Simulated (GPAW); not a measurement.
# Collinear magnetic orders of free-standing triangular Ni monolayer, spacing 2.976 A with GPAW

Does free-standing triangular Ni monolayer, spacing 2.976 A prefer parallel or opposed moments, or none?

Program: GPAW 26.7.0. Level of theory: RPBE; plane waves with GPAW's PAW setups, scalar-relativistic. Results are calculated unless marked as measured.

### 1. Starting point

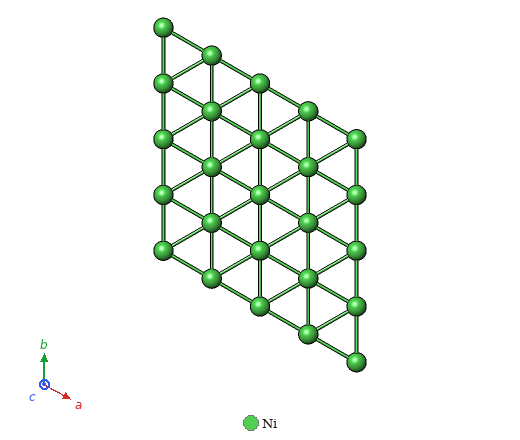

The starting structure, seen from above (nickel green). 4×4×1 cells are drawn. Some periodic images of atoms are drawn too.

The cell holds 1 atom: 1 Ni. Its edges and angles: a = 2.976 Å, b = 2.976 Å, c = 14.000 Å, α = 90.0°, β = 90.0°, γ = 120.0°. model lattice. Vacuum lies along c.

### 2. Run 1 (ferro +)

The parallel start comes first: it fits the smallest cell, keeps the most symmetry and shows whether parallel moments form.

The input, order1.py:

```python
import json
import numpy as np
from ase import Atoms
from ase.parallel import paropen, parprint
from gpaw import GPAW

atoms = Atoms(['Ni'],
    cell=[[2.976, 0.0, 0.0],
         [-1.488, 2.577292, 0.0],
         [0.0, 0.0, 14.0]],
    scaled_positions=[[0.0, 0.0, 0.5]],
    pbc=True,
    magmoms=[1.0])
atoms.calc = GPAW(mode={'name': 'pw', 'ecut': 440.0},
    xc='RPBE',
    kpts={'size': (10, 10, 1), 'gamma': True},
    occupations={'name': 'fermi-dirac', 'width': 0.05},
    convergence={'density': 1e-05, 'energy': 1e-05},
    maxiter=200,
    symmetry={'tolerance': 1e-4},
    txt='order1.txt')
e = atoms.get_potential_energy(force_consistent=True)
res = {'free_energy': e, 'energy_sigma0': atoms.get_potential_energy(), 'fermi_energy': atoms.calc.get_fermi_level()}
res['moments'] = atoms.get_magnetic_moments().tolist()
res['total'] = atoms.get_magnetic_moment()
parprint('site moments (muB):', np.round(res['moments'], 3))
parprint(f"total moment: {res['total']:.3f} muB")
parprint(f'free energy: {e:.6f} eV')
atoms.calc.write('order1.gpw')
with paropen('results.json', 'w') as f:
    json.dump(res, f)
```

On the command line:

```console
> OMP_NUM_THREADS=1 python3 order1.py > order1.log
```

Numbers of over 12 decimals in the logs are rounded to 6 here.

The log of the run:

```text
site moments (muB): [1.11]
total moment: 1.083 muB
free energy: -4.671177 eV

--- order1.txt ---
Input parameters:
  mode=PW(ecut=440.0),
  convergence={'density': 1e-05, 'energy': 1e-05},
  kpts=MonkhorstPack(size=(10, 10, 1), gamma=True),
  maxiter=200,
  occupations=Occupations(name='fermi-dirac', width=0.05),
  symmetry=Symmetry(tolerance=0.0001),
  xc=XC(name='RPBE')

Diagonalizing LCAO Hamiltonian
Converting LCAO to pw mode

       Ni

Atoms  # Å, Bohr magnetons
|   | symbol |        x |        y |        z |    initial magnetic moments |
|---|--------|----------|----------|----------|-----------------------------|
| 0 |     Ni | 0.000000 | 0.000000 | 7.000000 | ( 0.0000,  0.0000,  1.0000) |

Unit cell  # Å
| periodic |         x |        y |         z |   lengths |     angles |
|----------|-----------|----------|-----------|-----------|------------|
|      yes |  2.976000 | 0.000000 |  0.000000 |  2.976000 |  90.000000 |
|      yes | -1.488000 | 2.577292 |  0.000000 |  2.976000 |  90.000000 |
|      yes |  0.000000 | 0.000000 | 14.000000 | 14.000000 | 119.999996 |

Number of symmetries: 24

BZ-sampling:
  Number of BZ points: 100
  Number of IBZ points: 14

  Monkhorst-Pack size: [10, 10, 1]
  Monkhorst-Pack shift: [0.05, 0.05, 0.0]

K-points  # in reciprocal-cell coordinates
|     |                                coordinates |     weight |
|-----|--------------------------------------------|------------|
|   0 | (  0.00000000,   0.00000000,   0.00000000) | 0.01000000 |
|   1 | (  0.10000000,   0.00000000,   0.00000000) | 0.06000000 |
|   2 | (  0.20000000,  -0.10000000,   0.00000000) | 0.06000000 |
|   3 | (  0.20000000,   0.00000000,   0.00000000) | 0.06000000 |
|   4 | (  0.30000000,  -0.10000000,   0.00000000) | 0.12000000 |
|   5 | (  0.30000000,   0.00000000,   0.00000000) | 0.06000000 |
|   6 | (  0.40000000,  -0.20000000,   0.00000000) | 0.06000000 |
|   7 | (  0.40000000,  -0.10000000,   0.00000000) | 0.12000000 |
|   8 | (  0.40000000,   0.00000000,   0.00000000) | 0.06000000 |
|   9 | (  0.40000000,   0.30000000,   0.00000000) | 0.06000000 |
| ... |                                            |            |
|  13 | (  0.50000000,   0.50000000,   0.00000000) | 0.03000000 |

Plane wave coefficients: 2265
Cutoff: 440.000000 eV

Spin-components: 2 (collinear spins)
Bands:           12
Projectors:      6
Spin-degeneracy: 1
Datatype:        complex128

Parallelization:
  kpt:    1
  domain: 1
  band:   1

Density:
  Valence electrons: 16.0
  Components: 2
  Grid points: [15 15 70]
  Charge: 0.0  # |e|

Potential:
  Grid points: [15 15 70]

species:
  Ni:
    name:    Nickel
    Z:       28.0
    valence: 16
    core:    12
    charge:  0.0  # [|e|]
    compensation charges:
      type: gauss
      rc: 0.36  # [Å]
      lmax: 2
    cutoffs:
      filter: 2.14  # [Å]
      core: 1.98  # [Å]
    projectors
    | kind |    occ | energy [eV] | rcut [Å] |
    |------|--------|-------------|----------|
    |   4s |  2.000 |      -5.557 |    1.164 |
    |   3p |  6.000 |     -71.403 |    1.207 |
    |   4p |  0.000 |      -1.222 |    1.207 |
    |   3d |  8.000 |      -8.814 |    1.138 |
    |    s |        |      21.654 |    1.164 |
    |    d |        |      18.397 |    1.138 |

    Using partial waves for Ni as LCAO basis

Reference energy: -41373.514253  # eV

eigensolver:
  PPCG
  Converge bands: occupied
  niter=2

density mixing:
  MSR1-Mixer
  Pratt-step length: 0.05
  Maximum mixing coefficient: 0.75
  Old densities: 10
  SVD Regularization: 0.005
  Good broyden scale: 1.0
  Trust region scale: 1.0
  Backstep threshold: 4.0
  History deletion threshold: 6.0
  Fourier metric: weight=20.0, sigma=0.015

occupation numbers:
  Fermi-Dirac:
    width: 0.0500  # eV

poisson solver:
  ecut: 3520.000000  # eV

xc functional:
  name: RPBE with 2 nearest neighbor stencil

convergence criteria:
- Maximum integral of absolute [dens]ity change: 1e-05 electrons / valence electron
- Maximum [total energy] change in last 3 cyles: 1e-05 eV / valence electron
- Maximum integral of absolute [eigenst]ate change: 4e-08 eV^2 / valence electron
maximum number of iterations: 200

SCF iterations
|iter     |      energy | eigst |  dens |  magmom |
|---------|-------------|-------|-------|---------|
|iter:   1|       0s |   -5.784117 | +0.10 |       |  +1.0010|
|iter:   2|       1s |   -5.122289 | -1.11 | -0.82 |  +0.9751|
|iter:   3|       1s |   -4.600175 | -1.11 | -1.02 |  +0.9632|
|iter:   4|       2s |   -4.601193 | -2.36 | -1.60 |  +0.9733|
|iter:   5|       3s |   -4.614221 | -2.43 | -1.69 |  +1.0103|
|iter:   6|       3s |   -4.628265 | -2.87 | -2.05 |  +1.0444|
|iter:   7|       4s |   -4.647181 | -2.97 | -2.08 |  +1.0654|
|iter:   8|       5s |   -4.654899 | -3.19 | -2.17 |  +1.0789|
|iter:   9|       5s |   -4.654185 | -3.61 | -2.32 |  +1.0819|
|iter:  10|       6s |   -4.654919 | -4.02 | -2.85 |  +1.0834|
|iter:  11|       7s |   -4.655087 | -4.72 | -3.60 |  +1.0834|
|iter:  12|       7s |   -4.655150 | -5.30 | -3.70 |  +1.0829|
|iter:  13|       8s |   -4.655151c| -5.95 | -4.05 |  +1.0828|
|iter:  14|       9s |   -4.655144c| -6.45 | -4.59 |  +1.0829|
|iter:  15|       9s |   -4.655147c| -6.98 | -5.17c|  +1.0829|
|iter:  16|      10s |   -4.655146c| -7.34 | -5.92c|  +1.0829|
|iter:  17|      10s |   -4.655146c| -7.68c| -6.37c|  +1.0829|

Converged in 17 steps
Energy contributions relative to reference atoms: (reference = -41373.514253)

Energy contributions:
  Kinetic:           4.655650
  Coulomb:          -3.485053
  Zero:              0.132060
  External:          0.000000
  Xc:               -5.941772
  Entropy:          -0.032061
  Spinorbit:         0.000000
  ----------------------------
  Free energy:      -4.671177
  Extrapolated:     -4.655146

dipole moment: (-2.969384, -5.143124, 0.000001)  # |e|*Ang

Total magnetic moment: (0.000000, 0.000000, 1.082867)

Local magnetic moments
|        x |        y |        z |
|----------|----------|----------|
| 0.000000 | 0.000000 | 1.109501 |  # Ni   0

Fermi level: -3.418
Eigenvalues  # (at kpt = [0.000, 0.000, 0.000])
| band index |      eig [eV] | occ [0-1] |      eig [eV] | occ [0-1] |
|------------|---------------|-----------|---------------|-----------|
|          0 |       -67.079 |     1.000 |       -65.814 |     1.000 |
|          1 |       -67.079 |     1.000 |       -65.814 |     1.000 |
|          2 |       -67.007 |     1.000 |       -65.711 |     1.000 |
|          3 |        -7.284 |     1.000 |        -7.198 |     1.000 |
|          4 |        -4.978 |     1.000 |        -4.166 |     1.000 |
|          5 |        -4.978 |     1.000 |        -3.971 |     1.000 |
|          6 |        -4.726 |     1.000 |        -3.970 |     1.000 |
|          7 |        -4.726 |     1.000 |        -3.195 |     0.011 |
|          8 |        -4.705 |     1.000 |        -3.195 |     0.011 |
|          9 |        -1.747 |     0.000 |        -1.759 |     0.000 |
|         10 |         1.034 |     0.000 |         1.008 |     0.000 |
|         11 |         2.175 |     0.000 |         2.122 |     0.000 |

No gap
No difference between direct/indirect transitions
```

Wall time 13 s (1 MPI rank of AMD EPYC 9R14 (Zen 4), shared host); peak memory 0.18 GiB.

Spin moment in the augmentation sphere by atom:

```
atom  spin moment in the augmentation sphere (μB)
 Ni1                                         1.11
```

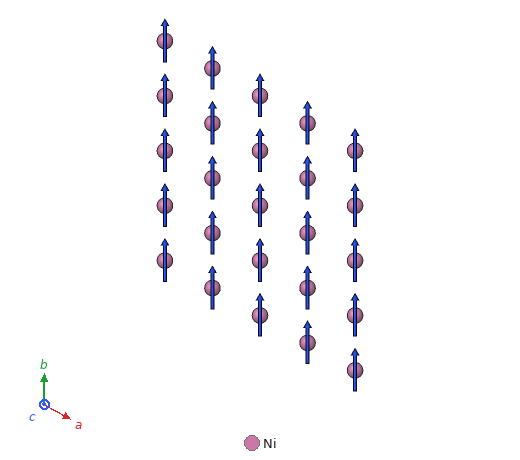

Spin moment in the augmentation sphere as arrows, the longest 1.11 μB. Up and down stand for the sign. Arrows give size and sign along the axis of quantisation, drawn up and down the page. 4×4×1 cells are drawn. Some periodic images of atoms are drawn too.

This step gave:

```yaml
magnetization: 1.083 μB
final_state: ferromagnetic
```

After 17 cycles the largest moment stands at 1.11 μB.

(Continued in part 2 of 2.)

[Logs and program files are shortened in this print: banners, set-up blocks, solver, clock and traceback lines can be left out without a mark of their own.]

[Logs are printed without paths, hosts, clocks, repeated set-up lines and the standing remarks that a program may print on its own settings, such as how far it seeks lower states.]

[Hosts, paths, dates, database ids (printed as entryN), source tags and the programs' standing remarks are cut or masked in the printed files.]

[Where a cell is said to come from a database of computed structures, the database is the Materials Project.]
